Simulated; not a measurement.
# Run report: SiH$_{5}$F, molecular dynamics (part 1 of 3)

SiH$_{5}$F, computed with RKS LDA/cc-pVDZ.

It belongs to a series of runs on one base structure; here: dynamics from the highest image of the converged band. Figures and captions count atoms from 1; the log counts them from 0 in places.

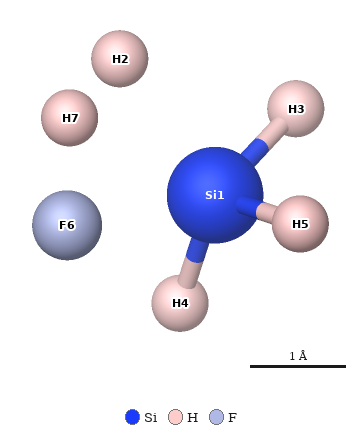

Figure 1. The input geometry (ball-and-stick view, seen at a tilt; atoms are numbered from 1 in the order of the input).

**The input**
```yaml
crystal:
  periodic: [false, false, false]
  atoms:
    - { symbol: Si, position_ang: [-0.212659, 0.0, -0.048561] }
    - { symbol: H, position_ang: [0.080609, 0.0, 1.678719] }
    - { symbol: H, position_ang: [1.312607, 0.0, -0.062109] }
    - { symbol: H, position_ang: [-0.575546, 1.287849, -0.736619] }
    - { symbol: H, position_ang: [-0.575545, -1.287849, -0.736619] }
    - { symbol: F, position_ang: [-1.881283, 1.0e-06, 0.897013] }
    - { symbol: H, position_ang: [-0.913883, 0.0, 1.648577] }
basis:
  gaussian: { orbitals: cc-pVDZ }
hamiltonian:
  xc: lda
md:
  timestep: 0.5
  n_steps: 200
  ensemble: nve
  temperature: 300.0
  initial_velocities: maxwell_boltzmann
  seed: 7302
```

Machine: 1 thread of Arm Neoverse V2, 24 GiB of memory available, shared host.

Launched with:
```bash
dft run input.yaml --threads 1 --pin off --max-ram 2048MiB --backend cpu --events-out ev --progress --plain --runs-dir out
```

**Output**
```
Engine: dft, aarch64-unknown-linux-gnu
Functional definition: SPW92
  exchange = slater_x
  correlation = pw_c
664 factors; their error is unknown
mean field evaluation 1: about -10622.2926 eV, gradient 2.6e1 eV
mean field evaluation 2: about -10619.2185 eV, gradient 5.4e1 eV
mean field evaluation 4: about -10623.5786 eV, gradient 1.5e0 eV
mean field evaluation 8: about -10623.5754 eV, gradient 2.6e-2 eV
mean field -10623.57537625 eV, -390.4091941593 hartree, gradient 4.0e-5 eV, S^2 0.000000; 0 other end points of the search recorded, 0 dependent functions left out
the calculation of the forces begins
reference -10623.57540560 eV, -390.4091952378 hartree; 14, 14 occupied and 43, 43 virtual orbitals, 664 factors
md step     0: t =     0.00 fs  T =   300.0 K  F+E_penalty+E_count = -10623.57537625 eV  E_kin = 0.193890 eV  conserved = -10623.38148626 eV  (24 SCF iters)
these checks for a lower state are left out or cut short: starts, cluster_reference, orbital_swaps, neighbouring_geometries, increment
664 factors; their error is unknown
mean field evaluation 16: about -10623.5789 eV, gradient 7.3e-1 eV
mean field -10623.57079281 eV, -390.4090257207 hartree, gradient 5.9e-6 eV, S^2 0.000000; 0 other end points of the search recorded, 0 dependent functions left out
the calculation of the forces begins
reference -10623.57082217 eV, -390.4090268000 hartree; 14, 14 occupied and 43, 43 virtual orbitals, 664 factors
md step     1: t =     0.50 fs  T =   293.0 K  F+E_penalty+E_count = -10623.57079281 eV  E_kin = 0.189341 eV  conserved = -10623.38145211 eV  (27 SCF iters)
[... from here on the SCF iterations and repeated set-up lines of each step are left out, up to the last step ...]
md step     2: t =     1.00 fs  T =   273.0 K  F+E_penalty+E_count = -10623.55780602 eV  E_kin = 0.176466 eV  conserved = -10623.38134008 eV  (27 SCF iters)
md step     3: t =     1.50 fs  T =   243.0 K  F+E_penalty+E_count = -10623.53822394 eV  E_kin = 0.157060 eV  conserved = -10623.38116382 eV  (27 SCF iters)
md step     4: t =     2.00 fs  T =   207.2 K  F+E_penalty+E_count = -10623.51486328 eV  E_kin = 0.133914 eV  conserved = -10623.38094963 eV  (27 SCF iters)
md step     5: t =     2.50 fs  T =   170.8 K  F+E_penalty+E_count = -10623.49112105 eV  E_kin = 0.110386 eV  conserved = -10623.38073543 eV  (27 SCF iters)
md step     6: t =     3.00 fs  T =   139.0 K  F+E_penalty+E_count = -10623.47038032 eV  E_kin = 0.089818 eV  conserved = -10623.38056229 eV  (27 SCF iters)
md step     7: t =     3.50 fs  T =   115.9 K  F+E_penalty+E_count = -10623.45537027 eV  E_kin = 0.074906 eV  conserved = -10623.38046403 eV  (27 SCF iters)
md step     8: t =     4.00 fs  T =   104.0 K  F+E_penalty+E_count = -10623.44764301 eV  E_kin = 0.067186 eV  conserved = -10623.38045697 eV  (27 SCF iters)
md step     9: t =     4.50 fs  T =   103.3 K  F+E_penalty+E_count = -10623.44731964 eV  E_kin = 0.066784 eV  conserved = -10623.38053527 eV  (28 SCF iters)
md step    10: t =     5.00 fs  T =   112.2 K  F+E_penalty+E_count = -10623.45317606 eV  E_kin = 0.072502 eV  conserved = -10623.38067390 eV  (28 SCF iters)
md step    11: t =     5.50 fs  T =   127.2 K  F+E_penalty+E_count = -10623.46302394 eV  E_kin = 0.082186 eV  conserved = -10623.38083791 eV  (28 SCF iters)
md step    12: t =     6.00 fs  T =   144.3 K  F+E_penalty+E_count = -10623.47425035 eV  E_kin = 0.093258 eV  conserved = -10623.38099284 eV  (28 SCF iters)
md step    13: t =     6.50 fs  T =   159.7 K  F+E_penalty+E_count = -10623.48435456 eV  E_kin = 0.103241 eV  conserved = -10623.38111387 eV  (27 SCF iters)
md step    14: t =     7.00 fs  T =   170.5 K  F+E_penalty+E_count = -10623.49135340 eV  E_kin = 0.110166 eV  conserved = -10623.38118770 eV  (27 SCF iters)
md step    15: t =     7.50 fs  T =   174.5 K  F+E_penalty+E_count = -10623.49400683 eV  E_kin = 0.112795 eV  conserved = -10623.38121193 eV  (27 SCF iters)
md step    16: t =     8.00 fs  T =   171.3 K  F+E_penalty+E_count = -10623.49187582 eV  E_kin = 0.110685 eV  conserved = -10623.38119122 eV  (27 SCF iters)
md step    17: t =     8.50 fs  T =   161.1 K  F+E_penalty+E_count = -10623.48526723 eV  E_kin = 0.104134 eV  conserved = -10623.38113303 eV  (23 SCF iters)
md step    18: t =     9.00 fs  T =   145.6 K  F+E_penalty+E_count = -10623.47512678 eV  E_kin = 0.094083 eV  conserved = -10623.38104425 eV  (27 SCF iters)
md step    19: t =     9.50 fs  T =   126.9 K  F+E_penalty+E_count = -10623.46292634 eV  E_kin = 0.081995 eV  conserved = -10623.38093094 eV  (26 SCF iters)
md step    20: t =    10.00 fs  T =   107.9 K  F+E_penalty+E_count = -10623.45055757 eV  E_kin = 0.069758 eV  conserved = -10623.38079927 eV  (27 SCF iters)
md step    21: t =    10.50 fs  T =    92.1 K  F+E_penalty+E_count = -10623.44021346 eV  E_kin = 0.059554 eV  conserved = -10623.38065904 eV  (25 SCF iters)
md step    22: t =    11.00 fs  T =    83.1 K  F+E_penalty+E_count = -10623.43420801 eV  E_kin = 0.053681 eV  conserved = -10623.38052748 eV  (25 SCF iters)
md step    23: t =    11.50 fs  T =    83.9 K  F+E_penalty+E_count = -10623.43468275 eV  E_kin = 0.054252 eV  conserved = -10623.38043052 eV  (25 SCF iters)
md step    24: t =    12.00 fs  T =    97.2 K  F+E_penalty+E_count = -10623.44319047 eV  E_kin = 0.062792 eV  conserved = -10623.38039809 eV  (25 SCF iters)
md step    25: t =    12.50 fs  T =   123.4 K  F+E_penalty+E_count = -10623.46023442 eV  E_kin = 0.079781 eV  conserved = -10623.38045294 eV  (25 SCF iters)
md step    26: t =    13.00 fs  T =   161.4 K  F+E_penalty+E_count = -10623.48493263 eV  E_kin = 0.104335 eV  conserved = -10623.38059783 eV  (25 SCF iters)
md step    27: t =    13.50 fs  T =   207.6 K  F+E_penalty+E_count = -10623.51499429 eV  E_kin = 0.134185 eV  conserved = -10623.38080939 eV  (25 SCF iters)
md step    28: t =    14.00 fs  T =   256.9 K  F+E_penalty+E_count = -10623.54709422 eV  E_kin = 0.166051 eV  conserved = -10623.38104339 eV  (25 SCF iters)
md step    29: t =    14.50 fs  T =   303.7 K  F+E_penalty+E_count = -10623.57756244 eV  E_kin = 0.196313 eV  conserved = -10623.38124953 eV  (25 SCF iters)
md step    30: t =    15.00 fs  T =   343.2 K  F+E_penalty+E_count = -10623.60317639 eV  E_kin = 0.221792 eV  conserved = -10623.38138467 eV  (25 SCF iters)
md step    31: t =    15.50 fs  T =   372.0 K  F+E_penalty+E_count = -10623.62184149 eV  E_kin = 0.240420 eV  conserved = -10623.38142158 eV  (25 SCF iters)
md step    32: t =    16.00 fs  T =   389.4 K  F+E_penalty+E_count = -10623.63302359 eV  E_kin = 0.251672 eV  conserved = -10623.38135158 eV  (25 SCF iters)
md step    33: t =    16.50 fs  T =   397.2 K  F+E_penalty+E_count = -10623.63788907 eV  E_kin = 0.256706 eV  conserved = -10623.38118351 eV  (25 SCF iters)
md step    34: t =    17.00 fs  T =   399.5 K  F+E_penalty+E_count = -10623.63915771 eV  E_kin = 0.258214 eV  conserved = -10623.38094349 eV  (26 SCF iters)
md step    35: t =    17.50 fs  T =   402.3 K  F+E_penalty+E_count = -10623.64067852 eV  E_kin = 0.260005 eV  conserved = -10623.38067372 eV  (26 SCF iters)
md step    36: t =    18.00 fs  T =   412.1 K  F+E_penalty+E_count = -10623.64675094 eV  E_kin = 0.266320 eV  conserved = -10623.38043048 eV  (23 SCF iters)
md step    37: t =    18.50 fs  T =   434.7 K  F+E_penalty+E_count = -10623.66124393 eV  E_kin = 0.280968 eV  conserved = -10623.38027638 eV  (27 SCF iters)
md step    38: t =    19.00 fs  T =   474.0 K  F+E_penalty+E_count = -10623.68663569 eV  E_kin = 0.306368 eV  conserved = -10623.38026798 eV  (27 SCF iters)
md step    39: t =    19.50 fs  T =   530.3 K  F+E_penalty+E_count = -10623.72316813 eV  E_kin = 0.342728 eV  conserved = -10623.38044021 eV  (27 SCF iters)
md step    40: t =    20.00 fs  T =   599.7 K  F+E_penalty+E_count = -10623.76837124 eV  E_kin = 0.387586 eV  conserved = -10623.38078495 eV  (27 SCF iters)
md step    41: t =    20.50 fs  T =   674.7 K  F+E_penalty+E_count = -10623.81728027 eV  E_kin = 0.436053 eV  conserved = -10623.38122726 eV  (26 SCF iters)
md step    42: t =    21.00 fs  T =   745.9 K  F+E_penalty+E_count = -10623.86369414 eV  E_kin = 0.482086 eV  conserved = -10623.38160801 eV  (26 SCF iters)
md step    43: t =    21.50 fs  T =   806.0 K  F+E_penalty+E_count = -10623.90264380 eV  E_kin = 0.520927 eV  conserved = -10623.38171672 eV  (25 SCF iters)
md step    44: t =    22.00 fs  T =   854.1 K  F+E_penalty+E_count = -10623.93344231 eV  E_kin = 0.552016 eV  conserved = -10623.38142632 eV  (25 SCF iters)
md step    45: t =    22.50 fs  T =   898.0 K  F+E_penalty+E_count = -10623.96125304 eV  E_kin = 0.580368 eV  conserved = -10623.38088498 eV  (26 SCF iters)
md step    46: t =    23.00 fs  T =   950.1 K  F+E_penalty+E_count = -10623.99454682 eV  E_kin = 0.614022 eV  conserved = -10623.38052455 eV  (26 SCF iters)
md step    47: t =    23.50 fs  T =  1018.1 K  F+E_penalty+E_count = -10624.03871245 eV  E_kin = 0.658021 eV  conserved = -10623.38069112 eV  (26 SCF iters)
md step    48: t =    24.00 fs  T =  1098.4 K  F+E_penalty+E_count = -10624.09117668 eV  E_kin = 0.709922 eV  conserved = -10623.38125485 eV  (25 SCF iters)
md step    49: t =    24.50 fs  T =  1178.4 K  F+E_penalty+E_count = -10624.14332338 eV  E_kin = 0.761573 eV  conserved = -10623.38175055 eV  (25 SCF iters)
md step    50: t =    25.00 fs  T =  1246.2 K  F+E_penalty+E_count = -10624.18728912 eV  E_kin = 0.805443 eV  conserved = -10623.38184596 eV  (25 SCF iters)
md step    51: t =    25.50 fs  T =  1299.0 K  F+E_penalty+E_count = -10624.22110377 eV  E_kin = 0.839559 eV  conserved = -10623.38154453 eV  (25 SCF iters)
md step    52: t =    26.00 fs  T =  1342.9 K  F+E_penalty+E_count = -10624.24896802 eV  E_kin = 0.867916 eV  conserved = -10623.38105198 eV  (25 SCF iters)
md step    53: t =    26.50 fs  T =  1389.0 K  F+E_penalty+E_count = -10624.27829491 eV  E_kin = 0.897705 eV  conserved = -10623.38058989 eV  (25 SCF iters)
md step    54: t =    27.00 fs  T =  1448.2 K  F+E_penalty+E_count = -10624.31625376 eV  E_kin = 0.935942 eV  conserved = -10623.38031222 eV  (22 SCF iters)
md step    55: t =    27.50 fs  T =  1527.0 K  F+E_penalty+E_count = -10624.36723097 eV  E_kin = 0.986927 eV  conserved = -10623.38030357 eV  (24 SCF iters)
md step    56: t =    28.00 fs  T =  1625.9 K  F+E_penalty+E_count = -10624.43140536 eV  E_kin = 1.050814 eV  conserved = -10623.38059141 eV  (24 SCF iters)
md step    57: t =    28.50 fs  T =  1737.9 K  F+E_penalty+E_count = -10624.50432459 eV  E_kin = 1.123187 eV  conserved = -10623.38113802 eV  (24 SCF iters)
md step    58: t =    29.00 fs  T =  1850.3 K  F+E_penalty+E_count = -10624.57763765 eV  E_kin = 1.195835 eV  conserved = -10623.38180217 eV  (24 SCF iters)
md step    59: t =    29.50 fs  T =  1948.3 K  F+E_penalty+E_count = -10624.64150289 eV  E_kin = 1.259194 eV  conserved = -10623.38230874 eV  (24 SCF iters)
md step    60: t =    30.00 fs  T =  2021.7 K  F+E_penalty+E_count = -10624.68893275 eV  E_kin = 1.306607 eV  conserved = -10623.38232587 eV  (23 SCF iters)
md step    61: t =    30.50 fs  T =  2071.6 K  F+E_penalty+E_count = -10624.72060960 eV  E_kin = 1.338863 eV  conserved = -10623.38174676 eV  (23 SCF iters)
md step    62: t =    31.00 fs  T =  2111.9 K  F+E_penalty+E_count = -10624.74591823 eV  E_kin = 1.364921 eV  conserved = -10623.38099738 eV  (24 SCF iters)
md step    63: t =    31.50 fs  T =  2159.1 K  F+E_penalty+E_count = -10624.77625446 eV  E_kin = 1.395445 eV  conserved = -10623.38080906 eV  (24 SCF iters)
md step    64: t =    32.00 fs  T =  2217.3 K  F+E_penalty+E_count = -10624.81447221 eV  E_kin = 1.433062 eV  conserved = -10623.38141034 eV  (24 SCF iters)
md step    65: t =    32.50 fs  T =  2273.6 K  F+E_penalty+E_count = -10624.85168943 eV  E_kin = 1.469459 eV  conserved = -10623.38223075 eV  (24 SCF iters)
md step    66: t =    33.00 fs  T =  2309.8 K  F+E_penalty+E_count = -10624.87540097 eV  E_kin = 1.492806 eV  conserved = -10623.38259519 eV  (24 SCF iters)
md step    67: t =    33.50 fs  T =  2316.5 K  F+E_penalty+E_count = -10624.87949491 eV  E_kin = 1.497148 eV  conserved = -10623.38234680 eV  (24 SCF iters)
md step    68: t =    34.00 fs  T =  2298.3 K  F+E_penalty+E_count = -10624.86712736 eV  E_kin = 1.485371 eV  conserved = -10623.38175666 eV  (24 SCF iters)
md step    69: t =    34.50 fs  T =  2268.1 K  F+E_penalty+E_count = -10624.84705018 eV  E_kin = 1.465881 eV  conserved = -10623.38116903 eV  (24 SCF iters)
md step    70: t =    35.00 fs  T =  2239.8 K  F+E_penalty+E_count = -10624.82836895 eV  E_kin = 1.447560 eV  conserved = -10623.38080903 eV  (24 SCF iters)
md step    71: t =    35.50 fs  T =  2222.0 K  F+E_penalty+E_count = -10624.81684123 eV  E_kin = 1.436072 eV  conserved = -10623.38076955 eV  (24 SCF iters)
md step    72: t =    36.00 fs  T =  2216.0 K  F+E_penalty+E_count = -10624.81322192 eV  E_kin = 1.432171 eV  conserved = -10623.38105138 eV  (24 SCF iters)
md step    73: t =    36.50 fs  T =  2215.1 K  F+E_penalty+E_count = -10624.81318395 eV  E_kin = 1.431601 eV  conserved = -10623.38158329 eV  (22 SCF iters)
md step    74: t =    37.00 fs  T =  2206.9 K  F+E_penalty+E_count = -10624.80854336 eV  E_kin = 1.426342 eV  conserved = -10623.38220178 eV  (24 SCF iters)
md step    75: t =    37.50 fs  T =  2177.7 K  F+E_penalty+E_count = -10624.79003790 eV  E_kin = 1.407416 eV  conserved = -10623.38262183 eV  (24 SCF iters)
md step    76: t =    38.00 fs  T =  2118.8 K  F+E_penalty+E_count = -10624.75187300 eV  E_kin = 1.369367 eV  conserved = -10623.38250620 eV  (24 SCF iters)
md step    77: t =    38.50 fs  T =  2034.6 K  F+E_penalty+E_count = -10624.69668882 eV  E_kin = 1.314954 eV  conserved = -10623.38173450 eV  (24 SCF iters)
md step    78: t =    39.00 fs  T =  1943.5 K  F+E_penalty+E_count = -10624.63682378 eV  E_kin = 1.256096 eV  conserved = -10623.38072777 eV  (24 SCF iters)
md step    79: t =    39.50 fs  T =  1868.1 K  F+E_penalty+E_count = -10624.58763810 eV  E_kin = 1.207369 eV  conserved = -10623.38026925 eV  (24 SCF iters)
md step    80: t =    40.00 fs  T =  1818.7 K  F+E_penalty+E_count = -10624.55613422 eV  E_kin = 1.175450 eV  conserved = -10623.38068456 eV  (24 SCF iters)
md step    81: t =    40.50 fs  T =  1786.9 K  F+E_penalty+E_count = -10624.53633995 eV  E_kin = 1.154891 eV  conserved = -10623.38144902 eV  (24 SCF iters)
md step    82: t =    41.00 fs  T =  1755.9 K  F+E_penalty+E_count = -10624.51671284 eV  E_kin = 1.134865 eV  conserved = -10623.38184794 eV  (24 SCF iters)
md step    83: t =    41.50 fs  T =  1715.9 K  F+E_penalty+E_count = -10624.49067335 eV  E_kin = 1.109013 eV  conserved = -10623.38166080 eV  (24 SCF iters)
md step    84: t =    42.00 fs  T =  1670.0 K  F+E_penalty+E_count = -10624.46041550 eV  E_kin = 1.079295 eV  conserved = -10623.38112027 eV  (24 SCF iters)
md step    85: t =    42.50 fs  T =  1629.7 K  F+E_penalty+E_count = -10624.43384902 eV  E_kin = 1.053291 eV  conserved = -10623.38055813 eV  (24 SCF iters)
md step    86: t =    43.00 fs  T =  1608.2 K  F+E_penalty+E_count = -10624.41956881 eV  E_kin = 1.039366 eV  conserved = -10623.38020321 eV  (24 SCF iters)
md step    87: t =    43.50 fs  T =  1613.7 K  F+E_penalty+E_count = -10624.42310906 eV  E_kin = 1.042949 eV  conserved = -10623.38016036 eV  (24 SCF iters)
md step    88: t =    44.00 fs  T =  1647.3 K  F+E_penalty+E_count = -10624.44509955 eV  E_kin = 1.064651 eV  conserved = -10623.38044850 eV  (24 SCF iters)
md step    89: t =    44.50 fs  T =  1701.8 K  F+E_penalty+E_count = -10624.48090768 eV  E_kin = 1.099891 eV  conserved = -10623.38101658 eV  (24 SCF iters)
md step    90: t =    45.00 fs  T =  1763.6 K  F+E_penalty+E_count = -10624.52155368 eV  E_kin = 1.139834 eV  conserved = -10623.38171965 eV  (24 SCF iters)
md step    91: t =    45.50 fs  T =  1816.4 K  F+E_penalty+E_count = -10624.55620516 eV  E_kin = 1.173920 eV  conserved = -10623.38228560 eV  (24 SCF iters)
md step    92: t =    46.00 fs  T =  1847.7 K  F+E_penalty+E_count = -10624.57656157 eV  E_kin = 1.194194 eV  conserved = -10623.38236778 eV  (22 SCF iters)
```

Run time: the LDA/cc-pVDZ dynamics run behind this (7 atoms in its input) took 1.7 min of wall time on one thread of Arm Neoverse V2. The machine was shared, so the time is rough. The program was a development build.
